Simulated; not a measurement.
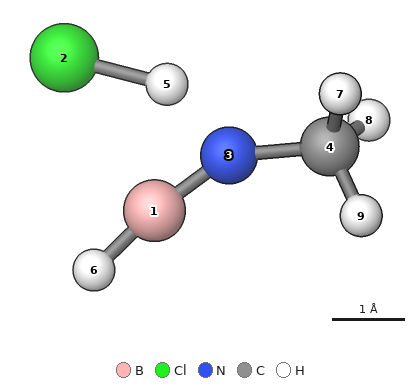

Figure 1. The starting structure (ball-and-stick view, seen at a tilt; atoms are numbered from 1 in the order of the input). Bond lengths as drawn: B–H 1.18 Å, B–N 1.29 Å, Cl–H 1.53 Å, C–H 1.10 Å and C–N 1.44 Å.

# Run report: CH$_{5}$BClN, molecular dynamics (part 1 of 4)

System: CH$_{5}$BClN.
Method: RKS r2SCAN-D4/cc-pVDZ.

It belongs to a series of runs on one base structure; here: dynamics from the highest image of the converged band. Figures and captions count atoms from 1; the log counts them from 0 in places.

Output:
```
Engine: dft, x86_64-unknown-linux-gnu
Functional definition: r2SCAN
  parameter k0 = 0.174
  parameter k1 = 0.065
  parameter a1 = 4.9479
  exchange = r2scan_x(k0 = k0, k1 = k1, a1 = a1)
  correlation = r2scan_c
1086 factors; their error is unknown
mean field evaluation 1: about -15798.2343 eV, gradient 5.3e1 eV
mean field evaluation 2: about -15775.5372 eV, gradient 1.1e2 eV
mean field evaluation 4: about -15804.3557 eV, gradient 4.3e0 eV
mean field evaluation 8: about -15804.3989 eV, gradient 1.5e-1 eV
mean field evaluation 16: about -15804.3494 eV, gradient 1.1e-4 eV
mean field -15804.34938632 eV, -580.7991273743 hartree, gradient 9.3e-6 eV, S^2 0.000000; 0 other end points of the search recorded, 0 dependent functions left out
the calculation of the forces begins
reference -15804.34939558 eV, -580.7991277149 hartree; 20, 20 occupied and 65, 65 virtual orbitals, 1086 factors
md step     0: t =     0.00 fs  T =   100.0 K  F+E_penalty+E_count = -15804.38840539 eV  E_kin = 0.090482 eV  conserved = -15804.29792339 eV  (30 SCF iters)
these checks for a lower state are left out or cut short: starts, cluster_reference, orbital_swaps, neighbouring_geometries, increment
1086 factors; their error is unknown
mean field -15804.34688571 eV, -580.7990354786 hartree, gradient 1.4e-5 eV, S^2 0.000000; 0 other end points of the search recorded, 0 dependent functions left out
the calculation of the forces begins
reference -15804.34689497 eV, -580.7990358190 hartree; 20, 20 occupied and 65, 65 virtual orbitals, 1086 factors
md step     1: t =     0.50 fs  T =    97.3 K  F+E_penalty+E_count = -15804.38589484 eV  E_kin = 0.088007 eV  conserved = -15804.29788826 eV  (33 SCF iters)
[... from here on the SCF iterations and repeated set-up lines of each step are left out, up to the last step ...]
md step     2: t =     1.00 fs  T =    89.6 K  F+E_penalty+E_count = -15804.37888876 eV  E_kin = 0.081102 eV  conserved = -15804.29778682 eV  (33 SCF iters)
md step     3: t =     1.50 fs  T =    78.8 K  F+E_penalty+E_count = -15804.36898253 eV  E_kin = 0.071335 eV  conserved = -15804.29764772 eV  (33 SCF iters)
md step     4: t =     2.00 fs  T =    67.2 K  F+E_penalty+E_count = -15804.35835461 eV  E_kin = 0.060841 eV  conserved = -15804.29751357 eV  (33 SCF iters)
md step     5: t =     2.50 fs  T =    57.1 K  F+E_penalty+E_count = -15804.34909942 eV  E_kin = 0.051673 eV  conserved = -15804.29742658 eV  (33 SCF iters)
md step     6: t =     3.00 fs  T =    49.9 K  F+E_penalty+E_count = -15804.34257775 eV  E_kin = 0.045167 eV  conserved = -15804.29741066 eV  (33 SCF iters)
md step     7: t =     3.50 fs  T =    46.0 K  F+E_penalty+E_count = -15804.33904671 eV  E_kin = 0.041585 eV  conserved = -15804.29746219 eV  (33 SCF iters)
md step     8: t =     4.00 fs  T =    44.4 K  F+E_penalty+E_count = -15804.33771469 eV  E_kin = 0.040162 eV  conserved = -15804.29755221 eV  (32 SCF iters)
md step     9: t =     4.50 fs  T =    43.7 K  F+E_penalty+E_count = -15804.33718278 eV  E_kin = 0.039542 eV  conserved = -15804.29764040 eV  (33 SCF iters)
md step    10: t =     5.00 fs  T =    42.4 K  F+E_penalty+E_count = -15804.33606637 eV  E_kin = 0.038375 eV  conserved = -15804.29769179 eV  (32 SCF iters)
md step    11: t =     5.50 fs  T =    39.6 K  F+E_penalty+E_count = -15804.33354175 eV  E_kin = 0.035853 eV  conserved = -15804.29768874 eV  (33 SCF iters)
md step    12: t =     6.00 fs  T =    35.4 K  F+E_penalty+E_count = -15804.32962998 eV  E_kin = 0.031996 eV  conserved = -15804.29763420 eV  (33 SCF iters)
md step    13: t =     6.50 fs  T =    30.5 K  F+E_penalty+E_count = -15804.32516097 eV  E_kin = 0.027613 eV  conserved = -15804.29754760 eV  (33 SCF iters)
md step    14: t =     7.00 fs  T =    26.5 K  F+E_penalty+E_count = -15804.32147746 eV  E_kin = 0.024021 eV  conserved = -15804.29745643 eV  (33 SCF iters)
md step    15: t =     7.50 fs  T =    25.0 K  F+E_penalty+E_count = -15804.32000448 eV  E_kin = 0.022617 eV  conserved = -15804.29738793 eV  (32 SCF iters)
md step    16: t =     8.00 fs  T =    27.0 K  F+E_penalty+E_count = -15804.32181684 eV  E_kin = 0.024454 eV  conserved = -15804.29736242 eV  (33 SCF iters)
md step    17: t =     8.50 fs  T =    33.1 K  F+E_penalty+E_count = -15804.32731310 eV  E_kin = 0.029924 eV  conserved = -15804.29738953 eV  (33 SCF iters)
md step    18: t =     9.00 fs  T =    42.7 K  F+E_penalty+E_count = -15804.33606243 eV  E_kin = 0.038597 eV  conserved = -15804.29746575 eV  (31 SCF iters)
md step    19: t =     9.50 fs  T =    54.5 K  F+E_penalty+E_count = -15804.34685747 eV  E_kin = 0.049282 eV  conserved = -15804.29757583 eV  (33 SCF iters)
md step    20: t =    10.00 fs  T =    66.6 K  F+E_penalty+E_count = -15804.35796275 eV  E_kin = 0.060268 eV  conserved = -15804.29769428 eV  (33 SCF iters)
md step    21: t =    10.50 fs  T =    77.1 K  F+E_penalty+E_count = -15804.36751910 eV  E_kin = 0.069728 eV  conserved = -15804.29779110 eV  (33 SCF iters)
md step    22: t =    11.00 fs  T =    84.2 K  F+E_penalty+E_count = -15804.37401794 eV  E_kin = 0.076179 eV  conserved = -15804.29783900 eV  (32 SCF iters)
md step    23: t =    11.50 fs  T =    87.2 K  F+E_penalty+E_count = -15804.37672675 eV  E_kin = 0.078904 eV  conserved = -15804.29782236 eV  (33 SCF iters)
md step    24: t =    12.00 fs  T =    86.4 K  F+E_penalty+E_count = -15804.37592883 eV  E_kin = 0.078185 eV  conserved = -15804.29774365 eV  (33 SCF iters)
md step    25: t =    12.50 fs  T =    83.2 K  F+E_penalty+E_count = -15804.37287310 eV  E_kin = 0.075247 eV  conserved = -15804.29762583 eV  (33 SCF iters)
md step    26: t =    13.00 fs  T =    79.5 K  F+E_penalty+E_count = -15804.36941076 eV  E_kin = 0.071905 eV  conserved = -15804.29750623 eV  (33 SCF iters)
md step    27: t =    13.50 fs  T =    77.4 K  F+E_penalty+E_count = -15804.36742045 eV  E_kin = 0.069999 eV  conserved = -15804.29742188 eV  (33 SCF iters)
md step    28: t =    14.00 fs  T =    78.3 K  F+E_penalty+E_count = -15804.36823416 eV  E_kin = 0.070839 eV  conserved = -15804.29739530 eV  (33 SCF iters)
md step    29: t =    14.50 fs  T =    82.7 K  F+E_penalty+E_count = -15804.37229011 eV  E_kin = 0.074865 eV  conserved = -15804.29742523 eV  (33 SCF iters)
md step    30: t =    15.00 fs  T =    90.3 K  F+E_penalty+E_count = -15804.37915078 eV  E_kin = 0.081662 eV  conserved = -15804.29748855 eV  (31 SCF iters)
md step    31: t =    15.50 fs  T =    99.8 K  F+E_penalty+E_count = -15804.38785861 eV  E_kin = 0.090307 eV  conserved = -15804.29755156 eV  (32 SCF iters)
md step    32: t =    16.00 fs  T =   110.4 K  F+E_penalty+E_count = -15804.39745944 eV  E_kin = 0.099875 eV  conserved = -15804.29758447 eV  (32 SCF iters)
md step    33: t =    16.50 fs  T =   121.5 K  F+E_penalty+E_count = -15804.40747210 eV  E_kin = 0.109900 eV  conserved = -15804.29757233 eV  (32 SCF iters)
md step    34: t =    17.00 fs  T =   133.3 K  F+E_penalty+E_count = -15804.41813368 eV  E_kin = 0.120615 eV  conserved = -15804.29751909 eV  (32 SCF iters)
md step    35: t =    17.50 fs  T =   146.9 K  F+E_penalty+E_count = -15804.43035458 eV  E_kin = 0.132910 eV  conserved = -15804.29744434 eV  (32 SCF iters)
md step    36: t =    18.00 fs  T =   163.6 K  F+E_penalty+E_count = -15804.44542344 eV  E_kin = 0.148046 eV  conserved = -15804.29737696 eV  (32 SCF iters)
md step    37: t =    18.50 fs  T =   184.8 K  F+E_penalty+E_count = -15804.46456653 eV  E_kin = 0.167220 eV  conserved = -15804.29734608 eV  (32 SCF iters)
md step    38: t =    19.00 fs  T =   211.2 K  F+E_penalty+E_count = -15804.48849943 eV  E_kin = 0.191127 eV  conserved = -15804.29737247 eV  (31 SCF iters)
md step    39: t =    19.50 fs  T =   242.8 K  F+E_penalty+E_count = -15804.51710787 eV  E_kin = 0.219648 eV  conserved = -15804.29746035 eV  (32 SCF iters)
md step    40: t =    20.00 fs  T =   278.3 K  F+E_penalty+E_count = -15804.54937567 eV  E_kin = 0.251783 eV  conserved = -15804.29759284 eV  (32 SCF iters)
md step    41: t =    20.50 fs  T =   316.0 K  F+E_penalty+E_count = -15804.58362375 eV  E_kin = 0.285889 eV  conserved = -15804.29773499 eV  (32 SCF iters)
md step    42: t =    21.00 fs  T =   353.9 K  F+E_penalty+E_count = -15804.61801761 eV  E_kin = 0.320172 eV  conserved = -15804.29784522 eV  (31 SCF iters)
md step    43: t =    21.50 fs  T =   390.4 K  F+E_penalty+E_count = -15804.65115350 eV  E_kin = 0.353254 eV  conserved = -15804.29789917 eV  (32 SCF iters)
md step    44: t =    22.00 fs  T =   424.9 K  F+E_penalty+E_count = -15804.68239323 eV  E_kin = 0.384485 eV  conserved = -15804.29790847 eV  (32 SCF iters)
md step    45: t =    22.50 fs  T =   457.3 K  F+E_penalty+E_count = -15804.71168568 eV  E_kin = 0.413768 eV  conserved = -15804.29791795 eV  (32 SCF iters)
md step    46: t =    23.00 fs  T =   487.3 K  F+E_penalty+E_count = -15804.73893634 eV  E_kin = 0.440964 eV  conserved = -15804.29797249 eV  (32 SCF iters)
md step    47: t =    23.50 fs  T =   514.3 K  F+E_penalty+E_count = -15804.76340469 eV  E_kin = 0.465329 eV  conserved = -15804.29807575 eV  (32 SCF iters)
md step    48: t =    24.00 fs  T =   536.6 K  F+E_penalty+E_count = -15804.78367358 eV  E_kin = 0.485487 eV  conserved = -15804.29818671 eV  (32 SCF iters)
md step    49: t =    24.50 fs  T =   552.6 K  F+E_penalty+E_count = -15804.79825955 eV  E_kin = 0.500011 eV  conserved = -15804.29824820 eV  (30 SCF iters)
md step    50: t =    25.00 fs  T =   561.7 K  F+E_penalty+E_count = -15804.80644871 eV  E_kin = 0.508225 eV  conserved = -15804.29822338 eV  (30 SCF iters)
md step    51: t =    25.50 fs  T =   564.4 K  F+E_penalty+E_count = -15804.80883065 eV  E_kin = 0.510717 eV  conserved = -15804.29811399 eV  (30 SCF iters)
md step    52: t =    26.00 fs  T =   562.9 K  F+E_penalty+E_count = -15804.80729023 eV  E_kin = 0.509343 eV  conserved = -15804.29794727 eV  (31 SCF iters)
md step    53: t =    26.50 fs  T =   560.2 K  F+E_penalty+E_count = -15804.80459847 eV  E_kin = 0.506839 eV  conserved = -15804.29775962 eV  (31 SCF iters)
md step    54: t =    27.00 fs  T =   559.5 K  F+E_penalty+E_count = -15804.80384694 eV  E_kin = 0.506261 eV  conserved = -15804.29758636 eV  (31 SCF iters)
md step    55: t =    27.50 fs  T =   564.1 K  F+E_penalty+E_count = -15804.80788454 eV  E_kin = 0.510425 eV  conserved = -15804.29745956 eV  (31 SCF iters)
md step    56: t =    28.00 fs  T =   576.3 K  F+E_penalty+E_count = -15804.81881130 eV  E_kin = 0.521407 eV  conserved = -15804.29740479 eV  (31 SCF iters)
md step    57: t =    28.50 fs  T =   597.0 K  F+E_penalty+E_count = -15804.83758089 eV  E_kin = 0.540145 eV  conserved = -15804.29743599 eV  (31 SCF iters)
md step    58: t =    29.00 fs  T =   625.8 K  F+E_penalty+E_count = -15804.86380502 eV  E_kin = 0.566259 eV  conserved = -15804.29754599 eV  (30 SCF iters, 3 dispersion substeps)
md step    59: t =    29.50 fs  T =   661.1 K  F+E_penalty+E_count = -15804.89590653 eV  E_kin = 0.598210 eV  conserved = -15804.29769640 eV  (29 SCF iters, 3 dispersion substeps)
md step    60: t =    30.00 fs  T =   700.6 K  F+E_penalty+E_count = -15804.93175910 eV  E_kin = 0.633942 eV  conserved = -15804.29781695 eV  (31 SCF iters, 3 dispersion substeps)
md step    61: t =    30.50 fs  T =   742.6 K  F+E_penalty+E_count = -15804.96978154 eV  E_kin = 0.671951 eV  conserved = -15804.29783050 eV  (32 SCF iters, 3 dispersion substeps)
md step    62: t =    31.00 fs  T =   787.3 K  F+E_penalty+E_count = -15805.01006843 eV  E_kin = 0.712361 eV  conserved = -15804.29770730 eV  (32 SCF iters, 3 dispersion substeps)
md step    63: t =    31.50 fs  T =   836.9 K  F+E_penalty+E_count = -15805.05473721 eV  E_kin = 0.757219 eV  conserved = -15804.29751834 eV  (31 SCF iters, 3 dispersion substeps)
md step    64: t =    32.00 fs  T =   894.5 K  F+E_penalty+E_count = -15805.10676311 eV  E_kin = 0.809341 eV  conserved = -15804.29742233 eV  (32 SCF iters, 3 dispersion substeps)
md step    65: t =    32.50 fs  T =   961.5 K  F+E_penalty+E_count = -15805.16758267 eV  E_kin = 0.870026 eV  conserved = -15804.29755651 eV  (32 SCF iters, 3 dispersion substeps)
md step    66: t =    33.00 fs  T =  1035.8 K  F+E_penalty+E_count = -15805.23509542 eV  E_kin = 0.937185 eV  conserved = -15804.29791030 eV  (32 SCF iters, 3 dispersion substeps)
md step    67: t =    33.50 fs  T =  1111.3 K  F+E_penalty+E_count = -15805.30385262 eV  E_kin = 1.005536 eV  conserved = -15804.29831709 eV  (32 SCF iters, 3 dispersion substeps)
md step    68: t =    34.00 fs  T =  1181.4 K  F+E_penalty+E_count = -15805.36753350 eV  E_kin = 1.068953 eV  conserved = -15804.29858046 eV  (32 SCF iters, 3 dispersion substeps)
md step    69: t =    34.50 fs  T =  1241.5 K  F+E_penalty+E_count = -15805.42190932 eV  E_kin = 1.123305 eV  conserved = -15804.29860457 eV  (32 SCF iters, 3 dispersion substeps)
md step    70: t =    35.00 fs  T =  1290.8 K  F+E_penalty+E_count = -15805.46636621 eV  E_kin = 1.167940 eV  conserved = -15804.29842635 eV  (32 SCF iters, 3 dispersion substeps)
md step    71: t =    35.50 fs  T =  1332.1 K  F+E_penalty+E_count = -15805.50345791 eV  E_kin = 1.205303 eV  conserved = -15804.29815480 eV  (32 SCF iters, 3 dispersion substeps)
md step    72: t =    36.00 fs  T =  1369.8 K  F+E_penalty+E_count = -15805.53732076 eV  E_kin = 1.239428 eV  conserved = -15804.29789293 eV  (32 SCF iters, 3 dispersion substeps)
md step    73: t =    36.50 fs  T =  1408.4 K  F+E_penalty+E_count = -15805.57207526 eV  E_kin = 1.274372 eV  conserved = -15804.29770318 eV  (32 SCF iters, 3 dispersion substeps)
md step    74: t =    37.00 fs  T =  1451.3 K  F+E_penalty+E_count = -15805.61079620 eV  E_kin = 1.313187 eV  conserved = -15804.29760933 eV  (32 SCF iters, 3 dispersion substeps)
md step    75: t =    37.50 fs  T =  1500.3 K  F+E_penalty+E_count = -15805.65508617 eV  E_kin = 1.357477 eV  conserved = -15804.29760951 eV  (31 SCF iters, 3 dispersion substeps)
md step    76: t =    38.00 fs  T =  1555.4 K  F+E_penalty+E_count = -15805.70506256 eV  E_kin = 1.407370 eV  conserved = -15804.29769215 eV  (32 SCF iters, 3 dispersion substeps)
md step    77: t =    38.50 fs  T =  1615.5 K  F+E_penalty+E_count = -15805.75955050 eV  E_kin = 1.461711 eV  conserved = -15804.29783919 eV  (31 SCF iters, 3 dispersion substeps)
md step    78: t =    39.00 fs  T =  1678.1 K  F+E_penalty+E_count = -15805.81642663 eV  E_kin = 1.518413 eV  conserved = -15804.29801404 eV  (31 SCF iters, 3 dispersion substeps)
md step    79: t =    39.50 fs  T =  1740.8 K  F+E_penalty+E_count = -15805.87324658 eV  E_kin = 1.575092 eV  conserved = -15804.29815472 eV  (31 SCF iters, 3 dispersion substeps)
md step    80: t =    40.00 fs  T =  1801.5 K  F+E_penalty+E_count = -15805.92821783 eV  E_kin = 1.630027 eV  conserved = -15804.29819112 eV  (30 SCF iters, 3 dispersion substeps)
md step    81: t =    40.50 fs  T =  1860.2 K  F+E_penalty+E_count = -15805.98123300 eV  E_kin = 1.683144 eV  conserved = -15804.29808920 eV  (31 SCF iters, 3 dispersion substeps)
md step    82: t =    41.00 fs  T =  1919.0 K  F+E_penalty+E_count = -15806.03429645 eV  E_kin = 1.736394 eV  conserved = -15804.29790234 eV  (31 SCF iters, 3 dispersion substeps)
md step    83: t =    41.50 fs  T =  1981.3 K  F+E_penalty+E_count = -15806.09056064 eV  E_kin = 1.792764 eV  conserved = -15804.29779635 eV  (30 SCF iters, 3 dispersion substeps)
md step    84: t =    42.00 fs  T =  2048.9 K  F+E_penalty+E_count = -15806.15180640 eV  E_kin = 1.853852 eV  conserved = -15804.29795409 eV  (31 SCF iters, 3 dispersion substeps)
md step    85: t =    42.50 fs  T =  2119.1 K  F+E_penalty+E_count = -15806.21580840 eV  E_kin = 1.917392 eV  conserved = -15804.29841654 eV  (30 SCF iters, 3 dispersion substeps)
md step    86: t =    43.00 fs  T =  2184.6 K  F+E_penalty+E_count = -15806.27575346 eV  E_kin = 1.976715 eV  conserved = -15804.29903880 eV  (29 SCF iters, 3 dispersion substeps)
md step    87: t =    43.50 fs  T =  2235.7 K  F+E_penalty+E_count = -15806.32247485 eV  E_kin = 2.022904 eV  conserved = -15804.29957122 eV  (30 SCF iters, 3 dispersion substeps)
md step    88: t =    44.00 fs  T =  2263.8 K  F+E_penalty+E_count = -15806.34817373 eV  E_kin = 2.048347 eV  conserved = -15804.29982680 eV  (30 SCF iters, 3 dispersion substeps)
md step    89: t =    44.50 fs  T =  2265.0 K  F+E_penalty+E_count = -15806.34921850 eV  E_kin = 2.049443 eV  conserved = -15804.29977594 eV  (30 SCF iters, 3 dispersion substeps)
md step    90: t =    45.00 fs  T =  2240.5 K  F+E_penalty+E_count = -15806.32673535 eV  E_kin = 2.027238 eV  conserved = -15804.29949740 eV  (30 SCF iters, 3 dispersion substeps)
md step    91: t =    45.50 fs  T =  2195.2 K  F+E_penalty+E_count = -15806.28538946 eV  E_kin = 1.986259 eV  conserved = -15804.29913004 eV  (30 SCF iters, 3 dispersion substeps)
md step    92: t =    46.00 fs  T =  2135.8 K  F+E_penalty+E_count = -15806.23132422 eV  E_kin = 1.932541 eV  conserved = -15804.29878316 eV  (30 SCF iters, 3 dispersion substeps)
md step    93: t =    46.50 fs  T =  2068.7 K  F+E_penalty+E_count = -15806.17036773 eV  E_kin = 1.871838 eV  conserved = -15804.29852981 eV  (30 SCF iters, 3 dispersion substeps)
md step    94: t =    47.00 fs  T =  1998.7 K  F+E_penalty+E_count = -15806.10684797 eV  E_kin = 1.808449 eV  conserved = -15804.29839861 eV  (29 SCF iters, 3 dispersion substeps)
md step    95: t =    47.50 fs  T =  1928.3 K  F+E_penalty+E_count = -15806.04311965 eV  E_kin = 1.744743 eV  conserved = -15804.29837676 eV  (29 SCF iters, 3 dispersion substeps)
md step    96: t =    48.00 fs  T =  1858.2 K  F+E_penalty+E_count = -15805.97974455 eV  E_kin = 1.681320 eV  conserved = -15804.29842441 eV  (30 SCF iters, 3 dispersion substeps)
md step    97: t =    48.50 fs  T =  1787.8 K  F+E_penalty+E_count = -15805.91613599 eV  E_kin = 1.617652 eV  conserved = -15804.29848404 eV  (29 SCF iters, 3 dispersion substeps)
md step    98: t =    49.00 fs  T =  1716.4 K  F+E_penalty+E_count = -15805.85154612 eV  E_kin = 1.553071 eV  conserved = -15804.29847506 eV  (28 SCF iters, 3 dispersion substeps)
md step    99: t =    49.50 fs  T =  1644.7 K  F+E_penalty+E_count = -15805.78641577 eV  E_kin = 1.488119 eV  conserved = -15804.29829664 eV  (30 SCF iters, 3 dispersion substeps)
md step   100: t =    50.00 fs  T =  1576.1 K  F+E_penalty+E_count = -15805.72396950 eV  E_kin = 1.426106 eV  conserved = -15804.29786359 eV  (30 SCF iters, 3 dispersion substeps)
md step   101: t =    50.50 fs  T =  1518.8 K  F+E_penalty+E_count = -15805.67144179 eV  E_kin = 1.374255 eV  conserved = -15804.29718726 eV  (30 SCF iters, 3 dispersion substeps)
md step   102: t =    51.00 fs  T =  1484.5 K  F+E_penalty+E_count = -15805.63970415 eV  E_kin = 1.343245 eV  conserved = -15804.29645875 eV  (30 SCF iters, 3 dispersion substeps)
md step   103: t =    51.50 fs  T =  1485.6 K  F+E_penalty+E_count = -15805.64018058 eV  E_kin = 1.344167 eV  conserved = -15804.29601353 eV  (30 SCF iters, 3 dispersion substeps)
md step   104: t =    52.00 fs  T =  1529.2 K  F+E_penalty+E_count = -15805.67973408 eV  E_kin = 1.383611 eV  conserved = -15804.29612341 eV  (30 SCF iters, 3 dispersion substeps)
md step   105: t =    52.50 fs  T =  1613.4 K  F+E_penalty+E_count = -15805.75664453 eV  E_kin = 1.459876 eV  conserved = -15804.29676830 eV  (29 SCF iters, 3 dispersion substeps)
md step   106: t =    53.00 fs  T =  1727.7 K  F+E_penalty+E_count = -15805.86091331 eV  E_kin = 1.563272 eV  conserved = -15804.29764140 eV  (30 SCF iters, 3 dispersion substeps)
md step   107: t =    53.50 fs  T =  1857.2 K  F+E_penalty+E_count = -15805.97881660 eV  E_kin = 1.680431 eV  conserved = -15804.29838551 eV  (30 SCF iters, 3 dispersion substeps)
md step   108: t =    54.00 fs  T =  1988.8 K  F+E_penalty+E_count = -15806.09834239 eV  E_kin = 1.799536 eV  conserved = -15804.29880683 eV  (29 SCF iters, 3 dispersion substeps)
md step   109: t =    54.50 fs  T =  2114.7 K  F+E_penalty+E_count = -15806.21232764 eV  E_kin = 1.913420 eV  conserved = -15804.29890784 eV  (30 SCF iters, 3 dispersion substeps)
md step   110: t =    55.00 fs  T =  2232.3 K  F+E_penalty+E_count = -15806.31861867 eV  E_kin = 2.019815 eV  conserved = -15804.29880362 eV  (30 SCF iters, 3 dispersion substeps)
md step   111: t =    55.50 fs  T =  2342.8 K  F+E_penalty+E_count = -15806.41841297 eV  E_kin = 2.119788 eV  conserved = -15804.29862468 eV  (29 SCF iters, 3 dispersion substeps)
```

Cost: the r2SCAN-D4/cc-pVDZ dynamics run behind this (9 atoms in its input) needed 5.2 min on 2 threads of Intel Xeon Platinum 8488C (Sapphire Rapids), with a peak memory of 0.16 GiB. Command: `dft run input.yaml --threads 2 --pin off --max-ram 3072MiB --backend cpu --events-out ev --progress --plain --runs-dir out`. The host was shared with other jobs. The program was a development build.
